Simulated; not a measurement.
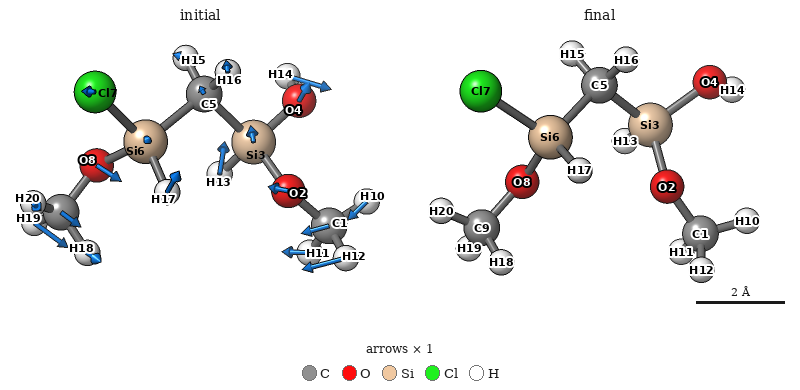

The structure of C$_{3}$H$_{11}$ClO$_{3}$Si$_{2}$ (coarse preliminary run) before (left) and after (right) a relaxation, at one scale. The blue arrows give the displacements, at their true length.

The picture is a ball-and-stick view, seen at a tilt.

The start comes from a force field.

These are results of RKS PBE-D4/def2-SVP, not measurements. (force threshold 0.03 eV/Å; at most 200 steps)

### Summarise the run.

After 22 accepted moves (24 points after the start) the energy has fallen by 21.5 kcal/mol. Largest force component: 5 eV/Å at the start, 0.022 eV/Å at the end. The line search rejected the trial steps at points 14, 17 of the run, counted from 0. The largest move after the best rigid fit is that of H14, 1.09 Å. By element the largest moves are H 1.09 Å, O 0.71 Å, C 0.68 Å, Si 0.45 Å, Cl 0.38 Å. Among the contacts that change: O4–H14 0.890 → 0.972 Å, C1–H11 1.058 → 1.116 Å, O2–Si3 1.632 → 1.683 Å, C1–H10 1.071 → 1.116 Å. Bond angles that change, for instance: O2–Si3–C5 113.9° → 103.3°, C1–O2–Si3 115.7° → 124.7°, Si6–O8–C9 116.3° → 124.3°. Among other motions, groups turn about Si3–O4 by about 85°, Si3–C5 by about 30°, C5–Si6 by about 20°. The run took about 40 s of wall time on a shared GPU.

Hardware used: one NVIDIA H100 GPU, with 4 threads (processor not recorded). The GPU was shared with other jobs. The program was a development build.
